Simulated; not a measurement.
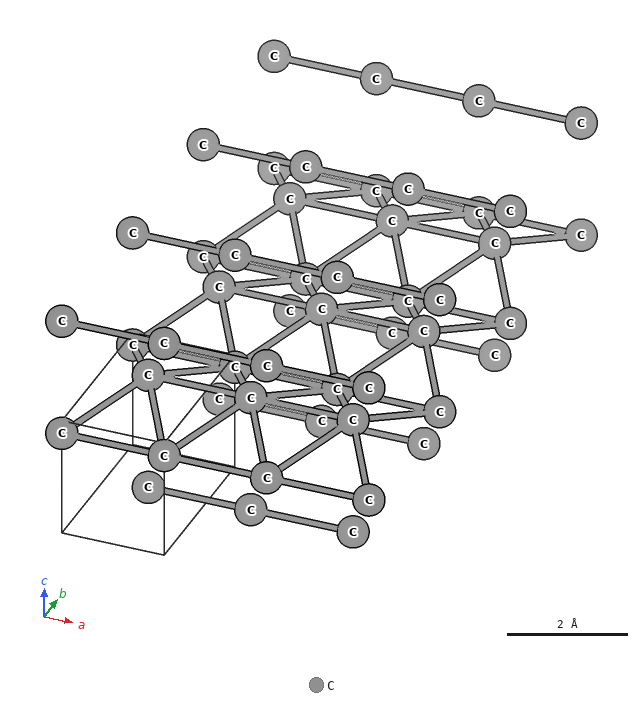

Fig. 1: The structure as given in the input (ball-and-stick view of the cell of the calculation, repeated 3 × 3 × 2, seen at an oblique angle). An atom can appear more than once, as a periodic image. Near neighbours in the periodic cell (some may lie outside the picture): C has 6 C at 1.86 Å.

# Single-point calculation of C

C (2 atoms in the cell), computed with DFT PBE, scalar-relativistic, plane waves, PAW, no spin polarisation.

The structure was made by a generator, so it may or may not be a known phase. Figures and captions count atoms from 1; the log counts them from 0 in places.

**Input file**
```yaml
crystal:
  lattice:
    - [1.85709407, 0.0, 0.0]
    - [0.0, 3.07791196, 0.0]
    - [0.0, 0.0, 2.19824946]
  atoms:
    - { symbol: C, position: [0.0, 0.0, 0.88871959] }
    - { symbol: C, position: [0.5, 0.5, 0.11128041] }
basis:
  ecutwfc: 420
kpoints:
  mp_grid: { grid: [10, 6, 8] }
hamiltonian:
  xc: pbe
scf:
  occupations: { method: gaussian, width: 0.1 }
  lower_state_search: "off"
output:
  forces: true
  stress: true
  eigenvalues: true
```

Run on 1 thread of Intel Xeon @ 2.50GHz (Skylake/Cascade Lake), 189 GiB of memory available, shared host.

Run as:
```bash
dft run input.yaml --threads 1 --pin off --max-ram 2560MiB --backend cpu --events-out ev --progress --plain --runs-dir out
```

**What the program printed**
```
Engine: dft, x86_64-unknown-linux-gnu
Pseudopotentials: kind: paw
Pseudopotential: C, paw, valence charge 4, recommended cutoff 420 eV (normal), C.paw
Functional definition: PBE
  parameter kappa = 0.804
  parameter beta = 0.06672455060314922
  exchange = pbe_x(kappa = kappa, mu = beta*pi^2/3)
  correlation = pbe_c(beta = beta)
Crystal: 2 atoms, lattice volume = 12.565 Å³
Basis set: ecut = 420 eV, 227 PW (Γ), exchange–correlation on 30×48×30 points (8 copies of the dense FFT grid, shifted against one another)
Bands: 8, of which v1, the nominal top of the filled ones, is band 4 counted from 1 (3 counted from 0)
Symmetry: 8 space group operations
Space group: Pmmn (ITA 59), of the structure as read, at distance tolerance 2.3e-5 Å
k-points: 120 of 480
Non-local potential: C, projectors of the file, l = 0: 2, l = 1: 2, l = 2: 1
PAW form: soft (Blöchl's): semilocal exchange-correlation on the pseudo side does not see the compensation charge
PAW one-centre angular grid: C, 110 points (default); XC on 64 Gauss nodes
Initial density: superposition of atomic densities (neutral atoms: chi_scale 0, normalization atom), corrected by the library's trained network
Initial wavefunctions: pseudopotential atomic-orbital guess
Functional: x = pbe(κ = 0.804, μ = 0.2195149727645171), c = pbe(β = 0.06672455060314922)
SCF iter   1: F=—  HF=-493.649493 eV  |F-HF|=—  |Δ(HF+E_count)|=         —  Δρ=9.13e-3  dr2=6.31e-3  ethr=1.77e-3  ⟨swp⟩=4.6  Hψ=6197  notcnv=0
preconditioner: auto → none  [metal: Δε(μ)=0.010 eV  Ē_g=13.645 eV  σ=0.100 eV  W_gap=0.06  n_scr=2 (ndim 8)  ℏωp=29.6 eV  f_vac=0.000  D(μ)=0.91/eV (n_scr^D=10)  sad-step TF]
SCF iter   2: F=—  HF=-493.648247 eV  |F-HF|=—  |Δ(HF+E_count)|=   1.25e-3  Δρ=4.76e-3  dr2=1.80e-3  ethr=7.89e-5  ⟨swp⟩=1.0  Hψ=1920  notcnv=0
SCF iter   3: F=—  HF=-493.647775 eV  |F-HF|=—  |Δ(HF+E_count)|=   4.72e-4  Δρ=3.17e-4  dr2=8.76e-6  ethr=2.25e-5  ⟨swp⟩=2.0  Hψ=1402  notcnv=0
SCF iter   4: F=—  HF=-493.647765 eV  |F-HF|=—  |Δ(HF+E_count)|=   9.91e-6  Δρ=8.64e-5  dr2=3.63e-7  ethr=1.10e-7  ⟨swp⟩=2.1  Hψ=1425  notcnv=0
iter 5 did not close the SCF: its close was put off for the readings that it lacked (scf_convergence_deferred on its scf_iter line)
SCF iter   5: F=-493.647765 eV  HF=-493.647765 eV  |F-HF|=1.55e-9  |Δ(HF+E_count)|=   8.57e-9  Δρ=7.20e-6  dr2=3.63e-9  ethr=4.54e-9  ⟨swp⟩=1.4  Hψ=1086  notcnv=0
SCF iter   6: F=-493.647765 eV  HF=-493.647765 eV  |F-HF|=1.36e-12  |Δ(HF+E_count)|=  9.22e-10  Δρ=2.81e-7  dr2=6.12e-12  ethr=4.53e-11  ⟨swp⟩=1.8  Hψ=3074  notcnv=0
SCF 1 converged in 6 iterations: F = -493.647765 eV  dr2 = 6.12e-12
  greatest PAW one-centre occupation: 0.697 electrons in one spin orbital (limit 2), on the C atom at site 1 (counted from 0), in its partial waves of l = 0
SCF converged after 6 iterations
Free energy (F): -493.647765 eV
Harris-Foulkes:  -493.647765 eV  (|F-HF|=1.36e-12)
Internal energy: -493.643273 eV  (E = F + TS)
E sigma→0 (E₀):  -493.645519 eV
Entropy (-TS):   -0.004492 eV (-2.246 meV/atom)
Fermi energy:    12.831258 eV
--- Per-component energies (eV) ---
  E_band       = 36.188659
  E_kinetic    = 165.829929
  E_local      = -85.537242  (includes V_loc(G=0)·N_el)
  E_nonlocal   = 55.412709
  E_hartree    = 13.441207
  E_xc         = -94.282382
  E_vxc        = -116.828666  (∫ρ·V_xc dr)
  E_paw        = -195.488142  (= ΣΔE_a)
  E_vpaw       = -9.570506  (= ΣTr[D̂ρ^β])
  E_aug_tail   = 0.000007  (compensation charges beyond the density's cutoff)
  E_ewald      = -353.019360
  E_smearing   = -0.004492  (= −TS)
  E_closure    = -0.000000  (closes the sum)
  Σ components = -493.647765   (vs F -493.647765, Δ=0.00e0)
--- Forces (eV/Å), atoms counted from 1 ---
  atom   1  C      0.00000000     0.00000000     1.54863802
  atom   2  C      0.00000000     0.00000000    -1.54863802
  max |Σ_I F_I| component: 2.22e-16 eV/Å
--- Stress (GPa, compression-positive) ---
       14.409519       0.000000       0.000000
        0.000000      22.734088       0.000000
        0.000000       0.000000     -15.931874
  P = ⅓ Tr σ = 7.0706 GPa (70.706 kbar)
--- Band table (eV; the first three rows and the last of 120) ---
  k-point 0: bands = ["-8.3584", "2.9993", "5.8432", "14.9066", "15.9558", "19.6455", "23.8512", "25.2559"]
  k-point 1: bands = ["-7.9798", "3.3120", "6.1048", "11.3680", "17.2785", "19.8179", "23.0971", "25.3015"]
  k-point 2: bands = ["-6.8739", "4.1662", "6.0588", "7.9436", "16.0158", "20.2661", "21.0067", "25.3980"]
  k-point 119: bands = ["5.0753", "5.0753", "9.1287", "9.1287", "11.0112", "11.0112", "16.6197", "16.6197"]
```

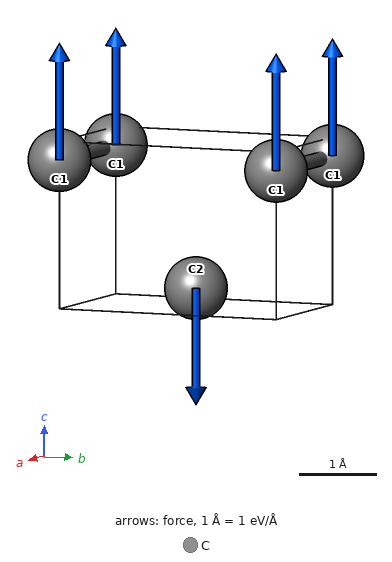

Fig. 2: Forces on the atoms as blue arrows (ball-and-stick view of the cell of the calculation, seen slightly off an axis; atoms are numbered from 1 in the order of the input). The largest act on C1, C2 (1.55 eV/Å). The geometry is not a stationary point of this energy.

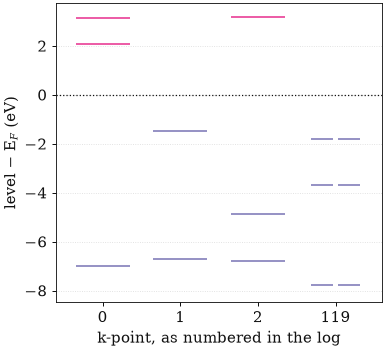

Fig. 3: Kohn–Sham levels near the Fermi level (dotted) at the few k-points that the log prints; levels within 0.02 eV of each other stand side by side. The system is metallic on the full mesh.

**Summary**

| quantity | value |
| --- | --- |
| outcome | converged |
| space group (tolerance 0.01 Å) | Pmmn (59) |
| electrons treated | 8 |
| free energy | −493.6478 eV |
| Fermi energy | 12.831 eV |
| gap on the k-point mesh | none (metallic) |
| pressure | 7.07 GPa |
| largest force (length of the vector) | 1.549 eV/Å |
| wall time | 2 s |
| peak memory | 0.28 GiB |
